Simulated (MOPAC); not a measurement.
**C3HF3 (3,3,3-trifluoroprop-1-yne): PM7**

Aim: the vertical ionisation energy of C3HF3 (3,3,3-trifluoroprop-1-yne) at PM7, from 2 runs. 

Program for the calculation: MOPAC 23.2.5.

**1. The system as given**

C3HF3 has 7 atoms, charge 0, and is taken as a singlet. SMILES: `C#CC(F)(F)F`. The shape was relaxed beforehand at PM7.

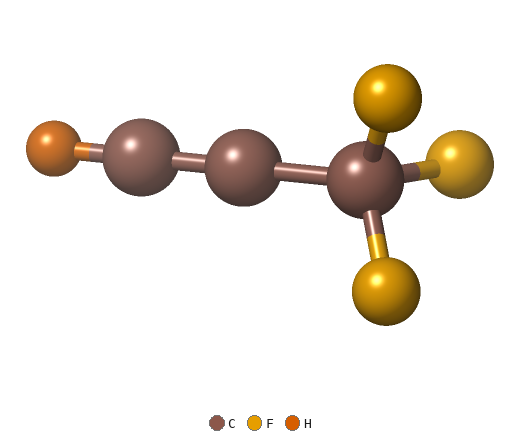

Viewed from a chosen angle; carbon brown, fluorine amber, hydrogen orange.

**2. The harmonic vibrations at PM7**

job.mop reads:

```
THERMO FORCE PM7 AUX(PRECISION=6) THREADS=1
C3HF3 charge 0
C#CC(F)(F)F
C      1.263258 +1    -1.247862 +1     0.068454 +1
C      0.405458 +1    -0.396903 +1     0.023149 +1
C     -0.616725 +1     0.619339 +1    -0.031273 +1
F     -1.823171 +1     0.159381 +1    -0.370379 +1
F     -0.368805 +1     1.592197 +1    -0.911250 +1
F     -0.812959 +1     1.255281 +1     1.126009 +1
H      1.996931 +1    -1.976798 +1     0.107253 +1
```

The run is started by

```
$ mopac job.mop
```

job.out (excerpt; [...] marks lines left out):

```text
MOPAC v23.2.5
PM7 CALCULATION RESULTS
[...]
           Empirical Formula: C3 H F3  =     7 atoms
      MOLECULAR POINT GROUP   :   C3v
[...]
 DIPOLE           X         Y         Z       TOTAL
 POINT-CHG.    -3.305    -0.003    -0.000     3.305
 HYBRID         0.242     0.000    -0.000     0.242
 SUM           -3.063    -0.003    -0.000     3.063
          GRADIENT NORM =   0.13497
[...]
          ZERO POINT ENERGY      21.622 KCAL/MOL
[...]
 FREQUENCY           201.64         C 1 -- C 2         +16.5% (151.4%)      0.0%
[...]
 FREQUENCY           397.88         F 4 -- F 6         +15.9% ( 81.3%)     99.0%
[...]
 FREQUENCY          1431.08         C 3 -- F 4         +22.7% ( 81.3%)     37.8%
[...]
 FREQUENCY          1464.88         C 3 -- F 6         +27.8% ( 87.1%)     81.3%
[...]
 FREQUENCY          2315.86         C 1 -- C 2         +57.6% ( 93.4%)    100.0%
[...]
 FREQUENCY          2846.61         C 1 -- H 7         +87.0% ( 97.4%)    100.0%
[...]
   TEMP. (K)   PARTITION FUNCTION   H.O.F.    ENTHALPY  HEAT CAPACITY ENTROPY
                                   KCAL/MOL   CAL/MOLE    CAL/K/MOL  CAL/K/MOL
 298.00  VIB.     0.4552D+01                  1543.6714    11.6932     8.1920
         ROT.     0.4151D+05                   888.2803     2.9808    24.1123
         INT.     0.1890D+06                  2431.9517    14.6740    32.3043
         TRA.     0.8816D+27                  1480.4672     4.9680    39.5325
         TOT.                      -99.257    3912.4189    19.6420    71.8368
 200.00  VIB.     0.2039D+01                   590.3411     7.5998     4.3670
         ROT.     0.2282D+05                   596.1613     2.9808    22.9236
[...]
           FORCE CONSTANT IN CARTESIAN COORDINATES (Millidynes/A)
    ATOM   CHEMICAL       X               Y               Z
   NUMBER   SYMBOL  FORCE CONSTANT  FORCE CONSTANT  FORCE CONSTANT
      1       C       21.818227        1.235398        1.235391
      2       C       24.892779        1.759635        1.759628
      3       C       11.330842       10.880575       10.880575
      4       F        2.249932        6.249145        2.422588
      5       F        2.243752        5.969488        2.708426
      6       F        2.246540        0.793752        7.881374
      7       H        4.323710        0.378438        0.378437
[...]
 * JOB ENDED NORMALLY *
[...]
```

Run time: 0.1 s. Hardware: 1 thread of Arm Neoverse N1, shared host.

**3. The doublet cation: a single-point energy at PM7**

c3hf3.mop reads:

```
UHF DOUBLET DISP 1SCF CHARGE=1 PM7 AUX(PRECISION=6) THREADS=1
PM7 energy

C      1.263258 1    -1.247862 1     0.068454 1
C      0.405458 1    -0.396903 1     0.023149 1
C     -0.616725 1     0.619339 1    -0.031273 1
F     -1.823171 1     0.159381 1    -0.370379 1
F     -0.368805 1     1.592197 1    -0.911250 1
F     -0.812959 1     1.255281 1     1.126009 1
H      1.996931 1    -1.976798 1     0.107253 1
```

The run is started by

```
$ mopac c3hf3.mop
```

c3hf3.out (excerpt; [...] marks lines left out):

```text
MOPAC v23.2.5
PM7 CALCULATION RESULTS
[...]
           Empirical Formula: C3 H F3  =     7 atoms
      MOLECULAR POINT GROUP   :   C3v
[...]
     SCF FIELD WAS ACHIEVED
[...]
     *    FINAL HEAT OF FORMATION     =    183.29900 KCAL/MOL
     *    SUM OF CONTRIBUTIONS TO HoF =    171.29900 KCAL/MOL
     *                     DIFFERENCE =     12.00000 KCAL/MOL
          TOTAL ENERGY            =      -1765.73937 EV
          ELECTRONIC ENERGY       =      -4697.94320 EV
          CORE-CORE REPULSION     =       2932.20383 EV
          COSMO AREA              =        110.15 SQUARE ANGSTROMS
          COSMO VOLUME            =         93.31 CUBIC ANGSTROMS
          IONIZATION POTENTIAL    =         19.704333 EV
          ALPHA SOMO LUMO (EV)    =        -19.927 -7.908
          BETA  SOMO LUMO (EV)    =        -19.704-11.841
          NO. OF ALPHA ELECTRONS  =         17
          NO. OF BETA  ELECTRONS  =         16
[...]
                             CARTESIAN COORDINATES
   1    C        1.263258000    -1.247862000     0.068454000
   2    C        0.405458000    -0.396903000     0.023149000
   3    C       -0.616725000     0.619339000    -0.031273000
   4    F       -1.823171000     0.159381000    -0.370379000
   5    F       -0.368805000     1.592197000    -0.911250000
   6    F       -0.812959000     1.255281000     1.126009000
   7    H        1.996931000    -1.976798000     0.107253000
           Empirical Formula: C3 H F3  =     7 atoms
      MOLECULAR POINT GROUP   :   C3v
[...]
              NET ATOMIC CHARGES AND DIPOLE CONTRIBUTIONS
  ATOM NO.   TYPE          CHARGE      No. of ELECS.   s-Pop       p-Pop
    1          C           0.333114        3.6669     1.21442     2.45246
    2          C           0.169003        3.8310     1.18128     2.64972
    3          C           0.434249        3.5658     1.12086     2.44489
    4          F          -0.078713        7.0787     1.97207     5.10664
    5          F          -0.057490        7.0575     1.97251     5.08498
    6          F          -0.070616        7.0706     1.97224     5.09837
    7          H           0.270454        0.7295     0.72955
 DIPOLE           X         Y         Z       TOTAL
 POINT-CHG.     6.893    -6.708     0.321     9.623
 HYBRID         0.102    -0.099     0.005     0.142
 SUM            6.995    -6.807     0.325     9.766
[...]
                    (S**2)  =    0.750619
[...]
 * JOB ENDED NORMALLY *
[...]
```

Wall time 0.04 s (1 thread of Arm Neoverse N1, shared host).

**4. What came out**

Level: PM7.

```
                                          quantity           value
                     run 2, PM7: heat of formation  -99.3 kcal/mol
            run 2, PM7: lowest harmonic wavenumber        202 cm⁻¹
           run 2, PM7: highest harmonic wavenumber       2847 cm⁻¹
                     run 2, PM7: zero-point energy     90.5 kJ/mol
                      doublet cation: total energy    -64.88972 Eh
              doublet cation: HOMO energy (α spin)       -19.93 eV
                 doublet cation: dispersion energy    -1.07 kJ/mol
                 doublet cation: heat of formation  183.3 kcal/mol
                              doublet cation: ⟨S²⟩           0.751
vertical ionisation energy (to the doublet cation)       12.253 eV
```

**Reading.** The vertical ionisation energy comes to 12.25 eV (283 kcal/mol). All 15 modes are real, so the shape is a minimum at this level.
